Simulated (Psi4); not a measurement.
Single-point calculation, with input and output: NH$_{3}$ (part 1 of 2)

System: NH$_{3}$, SMILES N.
Method: DLPNO-CCSD(T)/cc-pVTZ, RHF (Psi4 1.11).

The geometry was optimised with BP86/def2-SVP.

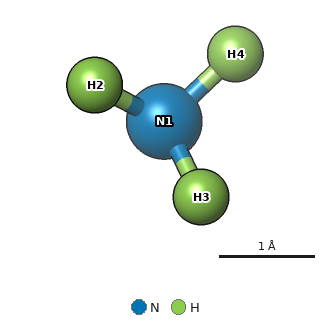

**Figure 1.** The structure as given in the input (ball-and-stick view, seen at a tilt; atoms are numbered from 1 in the order of the input).

Input (calc.in):
```
memory 1.6 GB

molecule molecule1 {
  N     -0.072157     0.257493     0.114498
  H      0.500567    -0.338841     0.732152
  H     -0.876479    -0.338960    -0.135375
  H      0.477040     0.316842    -0.757275
  units angstrom
  symmetry c1
}

set basis cc-pVTZ
set reference rhf
set scf_type df
set freeze_core true

E = energy("dlpno-ccsd(t)")
print_variables()
```

Launched with:
```bash
psi4 -i calc.in -o calc.out -n 1
```

The program's output:
```
Psi4 1.11 release

   => Loading Basis Set <=

    Name: CC-PVTZ
    Role: ORBITAL
    Keyword: BASIS

         ---------------------------------------------------------
                                   SCF
                              RHF Reference
                        1 Threads,   1525 MiB Core
         ---------------------------------------------------------

  ==> Geometry <==

    Molecular point group: c1
    Full point group: C1

    Geometry (in Angstrom), charge = 0, multiplicity = 1:

       Center              X                  Y                   Z               Mass
    ------------   -----------------  -----------------  -----------------  -----------------
         N           -0.018799124856     0.067089765642     0.029831984780    14.003074004430
         H            0.553924875144    -0.529244234358     0.647485984780     1.007825032230
         H           -0.823121124856    -0.529363234358    -0.220041015220     1.007825032230
         H            0.530397875144     0.126438765642    -0.841941015220     1.007825032230

  Running in c1 symmetry.

  Rotational constants: A =      9.42938  B =      9.42933  C =      6.31470 [cm^-1]
  Rotational constants: A = 282685.72961  B = 282684.16819  C = 189309.90351 [MHz]
  Nuclear repulsion =   11.743048596136971

  Charge       = 0
  Multiplicity = 1
  Electrons    = 10
  Nalpha       = 5
  Nbeta        = 5

  ==> Algorithm <==

  SCF Algorithm Type is DF.
  DIIS enabled.
  MOM disabled.
  Fractional occupation disabled.
  Guess Type is SAD.
  Energy threshold   = 1.00e-08
  Density threshold  = 1.00e-08
  Integral threshold = 1.00e-12

  ==> Primary Basis <==

  Basis Set: CC-PVTZ
    Blend: CC-PVTZ
    Number of shells: 28
    Number of basis functions: 72
    Number of Cartesian functions: 80
    Spherical Harmonics?: true
    Max angular momentum: 3

   => Loading Basis Set <=

    Name: (CC-PVTZ AUX)
    Role: JKFIT
    Keyword: DF_BASIS_SCF

  ==> Integral Setup <==

  DFHelper Memory: AOs need 0.008 GiB; user supplied 1.118 GiB.
  SCF_SUBTYPE=INCORE selected. In-core MEM_DF algorithm will be used.
  Using in-core AOs.

  ==> MemDFJK: Density-Fitted J/K Matrices <==

    J tasked:                   Yes
    K tasked:                   Yes
    wK tasked:                   No
    Memory [MiB]:              1144
    Algorithm:                 Core
    Schwarz Cutoff:           1E-12
    Mask sparsity (%):       0.0000
    Fitting Condition:        1E-10

   => Auxiliary Basis Set <=

  Basis Set: (CC-PVTZ AUX)
    Blend: CC-PVTZ-JKFIT
    Number of shells: 55
    Number of basis functions: 169
    Number of Cartesian functions: 201
    Spherical Harmonics?: true
    Max angular momentum: 4

  Minimum eigenvalue in the overlap matrix is 1.7795600333E-03.
  Reciprocal condition number of the overlap matrix is 2.9400431986E-04.
    Using symmetric orthogonalization.

  ==> Pre-Iterations <==

  SCF Guess: Superposition of Atomic Densities via on-the-fly atomic UHF (no occupation information).

   -------------------------
    Irrep   Nso     Nmo
   -------------------------
     A         72      72
   -------------------------
    Total      72      72
   -------------------------

  ==> Iterations <==

                           Total Energy        Delta E     RMS |[F,P]|

   @DF-RHF iter SAD:   -55.65385237681938   -5.56539e+01   0.00000e+00
   @DF-RHF iter   1:   -56.12941414821910   -4.75562e-01   5.97302e-03 ADIIS/DIIS
   @DF-RHF iter   2:   -56.19172533642047   -6.23112e-02   3.41489e-03 ADIIS/DIIS
   @DF-RHF iter   3:   -56.21477024634012   -2.30449e-02   3.42812e-04 ADIIS/DIIS
   @DF-RHF iter   4:   -56.21539872813489   -6.28482e-04   6.56140e-05 DIIS
   @DF-RHF iter   5:   -56.21541953871003   -2.08106e-05   1.18562e-05 DIIS
   @DF-RHF iter   6:   -56.21542058219167   -1.04348e-06   2.34410e-06 DIIS
   @DF-RHF iter   7:   -56.21542062933541   -4.71437e-08   4.53160e-07 DIIS
   @DF-RHF iter   8:   -56.21542063115515   -1.81974e-09   8.49987e-08 DIIS
   @DF-RHF iter   9:   -56.21542063122705   -7.18927e-11   2.72268e-08 DIIS
   @DF-RHF iter  10:   -56.21542063123410   -7.04858e-12   2.90973e-09 DIIS
  Energy and wave function converged.

  ==> Post-Iterations <==

    Orbital Energies [Eh]
    ---------------------

    Doubly Occupied:

       1A    -15.542923     2A     -1.132139     3A     -0.612045
       4A     -0.612043     5A     -0.433402

    Virtual:

       6A      0.134791     7A      0.215878     8A      0.215879
       9A      0.472862    10A      0.472864    11A      0.590810
      12A      0.639634    13A      0.703314    14A      0.703315
      15A      0.750138    16A      0.750139    17A      0.789287
      18A      1.123410    19A      1.125491    20A      1.208415
      21A      1.208416    22A      1.431699    23A      1.431701
      24A      1.602451    25A      1.764042    26A      1.764043
      27A      1.775861    28A      1.775862    29A      1.858857
      30A      2.607604    31A      2.607604    32A      2.707466
      33A      3.291711    34A      3.456010    35A      3.456015
      36A      3.523964    37A      3.553700    38A      3.554041
      39A      3.554043    40A      3.728224    41A      3.764956
      42A      3.764957    43A      3.804309    44A      3.804312
      45A      3.945608    46A      3.945610    47A      3.957329
      48A      4.119987    49A      4.191084    50A      4.191086
      51A      4.385939    52A      4.385942    53A      4.502624
      54A      4.502628    55A      4.596475    56A      4.758699
      57A      5.037555    58A      5.254133    59A      5.268324
      60A      5.268326    61A      5.654590    62A      5.654592
      63A      5.797631    64A      6.160921    65A      6.160930
      66A      6.182975    67A      6.202715    68A      6.329934
      69A      6.329937    70A      7.232847    71A      7.232850
      72A     13.469597

    Final Occupation by Irrep:
              A
    DOCC [     5 ]
    NA   [     5 ]
    NB   [     5 ]

  @DF-RHF Final Energy:   -56.21542063123410

   => Energetics <=

    Nuclear Repulsion Energy =             11.7430485961369708
    One-Electron Energy =                 -99.2518343439066371
    Two-Electron Energy =                  31.2933651165355649
    Total Energy =                        -56.2154206312340960

Computation Completed

Properties will be evaluated at   0.000000,   0.000000,   0.000000 [a0]

Properties computed using the SCF density matrix

 Multipole Moments:

 ------------------------------------------------------------------------------------
     Multipole            Electronic (a.u.)      Nuclear  (a.u.)        Total (a.u.)
 ------------------------------------------------------------------------------------

 L = 1.  Multiply by 2.5417464519 to convert [e a0] to [Debye]
 Dipole X            :         -0.0720048            0.2449232            0.1729183
 Dipole Y            :          0.2569729           -0.8740746           -0.6171017
 Dipole Z            :          0.1142672           -0.3886640           -0.2743969
 Magnitude           :                                                    0.6971433

 ------------------------------------------------------------------------------------

	total time  =          1 seconds =       0.02 minutes

  //>>>>>>>>>>>>>>>>>>>>>>>>>>>>>>>>>>>//
  //           DLPNO-CCSD(T)           //
  //<<<<<<<<<<<<<<<<<<<<<<<<<<<<<<<<<<<//

   => Loading Basis Set <=

    Name: (CC-PVTZ AUX)
    Role: RIFIT
    Keyword: DF_BASIS_CC

   --------------------------------------------
                    DLPNO-CCSD
   --------------------------------------------

  DLPNO convergence set to NORMAL.

  Detailed DLPNO thresholds and cutoffs:
    T_CUT_PNO        = 3.3300e-07
    T_DIAG_SCALE     = 3.0000e-02
    T_CORE_SCALE     = 1.0000e-02
    T_CUT_TRACE      = 9.9000e-01
    T_CUT_ENERGY     = 9.9000e-01
    T_CUT_PAIRS      = 1.0000e-04
    T_CUT_PAIRS_MP2  = 1.0000e-06
    T_CUT_PRE        = 1.0000e-06
    T_CUT_DO_PRE     = 3.0000e-02
    T_CUT_MKN        = 1.0000e-03
    T_CUT_PNO_MP2    = 3.3300e-09
    T_CUT_TRACE_MP2  = 9.9900e-01
    T_CUT_ENERGY_MP2 = 9.9700e-01
    T_CUT_DO         = 1.0000e-02
    T_CUT_DO_IJ      = 1.0000e-05
    T_CUT_DO_UV      = 1.0000e-05
    T_CUT_CLMO       = 1.0000e-04
    T_CUT_CPAO       = 1.0000e-04
    S_CUT            = 1.0000e-08
    F_CUT            = 1.0000e-05
    INTS_TOL (AO)    = 1.0000e-10
    MIN_PNOS         =      5

  ==> Basis Set Information <==

   ----------------------------------------------
      NBF   NFRZC   NACT   NDOCC   NVIR   NAUX
   ----------------------------------------------
       72      1      4       5      67    171
   ----------------------------------------------

  ==> Boys Localizer <==

    Convergence =   1.000E-12
    Maxiter     =        1000

    Iteration                   Metric       Residual
    @Boys    0   5.3933260812455908E-01              -
    @Boys    1   4.0633700754962598E+00   6.534071E+00
    @Boys    2   4.3818534306691870E+00   7.837912E-02
    @Boys    3   4.3924952878919132E+00   2.428620E-03
    @Boys    4   4.3929485258665437E+00   1.031846E-04
    @Boys    5   4.3929588024645563E+00   2.339340E-06
    @Boys    6   4.3929592283780101E+00   9.695366E-08
    @Boys    7   4.3929592422453663E+00   3.156723E-09
    @Boys    8   4.3929592427727453E+00   1.200510E-10
    @Boys    9   4.3929592427997148E+00   6.139264E-12
    @Boys   10   4.3929592428017434E+00   4.617843E-13

    Boys Localizer converged.

  ==> Crude Prescreening (Determines Semicanonical-MP2 Pairs) <==

    T_CUT_MKN set to 1.000e-01
    T_CUT_DO  set to 2.000e-02

  ==> Forming Local MO Domains <==

    Auxiliary BFs per Local MO:
      Average =  103 AUX BFs (1 atoms)
      Min     =   81 AUX BFs (1 atoms)
      Max     =  111 AUX BFs (2 atoms)

    Projected AOs per Local MO:
      Average =   72 PAOs (4 atoms)
      Min     =   72 PAOs (4 atoms)
      Max     =   72 PAOs (4 atoms)

    Local MOs per Local MO:
      Average =    4 LMOs
      Min     =    4 LMOs
      Max     =    4 LMOs

    Screened 0 of 16 LMO pairs (0.00 %)
             0 pairs met overlap criteria
             4 pairs met energy criteria

    Screened LMO pair energy =  0.000000000000

  ==> Merging LMO Domains into LMO Pair Domains <==

    Auxiliary BFs per Local MO pair:
      Average =  120 AUX BFs (2 atoms)
      Min     =   81 AUX BFs (1 atoms)
      Max     =  141 AUX BFs (3 atoms)

    Local MOs per Local MO pair:
      Average =    4 LMOs
      Min     =    4 LMOs
      Max     =    4 LMOs

    Projected AOs per Local MO pair:
      Average =   72 PAOs (4 atoms)
      Min     =   72 PAOs (4 atoms)
      Max     =   72 PAOs (4 atoms)

  ==> Transforming 3-Index Integrals to LMO/PAO basis <==

  ==> Initial semi-canonical MP2 prescreening of pairs <==

  ==> Semi-Canonical MP2 Pair Prescreening <==

    Eliminated Pairs (SC-LMP2)         = 0
    Surviving Pairs                    = 16
    Surviving Pairs / Non-dipole Pairs = (100.00 %)
    Eliminated Pair dE                 = 0.000000000000

  ==> Refined Prescreening (Determines Strong and Weak Pairs) <==

    T_CUT_MKN reset to 1.000e-03
    T_CUT_DO  reset to 1.000e-02

  ==> Forming Local MO Domains <==

    Auxiliary BFs per Local MO:
      Average =  171 AUX BFs (4 atoms)
      Min     =  171 AUX BFs (4 atoms)
      Max     =  171 AUX BFs (4 atoms)

    Projected AOs per Local MO:
      Average =   72 PAOs (4 atoms)
      Min     =   72 PAOs (4 atoms)
      Max     =   72 PAOs (4 atoms)

    Local MOs per Local MO:
      Average =    4 LMOs
      Min     =    4 LMOs
      Max     =    4 LMOs

  ==> Merging LMO Domains into LMO Pair Domains <==

    Auxiliary BFs per Local MO pair:
      Average =  171 AUX BFs (4 atoms)
      Min     =  171 AUX BFs (4 atoms)
      Max     =  171 AUX BFs (4 atoms)

    Local MOs per Local MO pair:
      Average =    4 LMOs
      Min     =    4 LMOs
      Max     =    4 LMOs

    Projected AOs per Local MO pair:
      Average =   72 PAOs (4 atoms)
      Min     =   72 PAOs (4 atoms)
      Max     =   72 PAOs (4 atoms)

    Coefficient sparsity in AO -> LMO transform:   0.00 %
    Coefficient sparsity in AO -> PAO transform:   0.00 %
    Coefficient sparsity in combined transforms:   0.00 %

    Storing transformed LMO/LMO, LMO/PAO, and PAO/PAO integrals in sparse format.
    Required memory: 0.007 GiB (0.00 % reduction from dense format)

  ==> Transforming 3-Index Integrals to LMO/PAO basis <==

  ==> Determining Strong and Weak Pairs (Refined Prescreening Step) <==

  ==> Forming Pair Natural Orbitals (for LMP2) <==

    Natural Orbitals per Local MO pair:
      Avg:  65 NOs
      Min:  65 NOs
      Max:  67 NOs
```

Run time: the Psi4 run behind this (4 atoms in its input) took 20 s of wall time on one thread of Intel Xeon Platinum 8259CL (Skylake/Cascade Lake). The host was shared, so the time is rough.
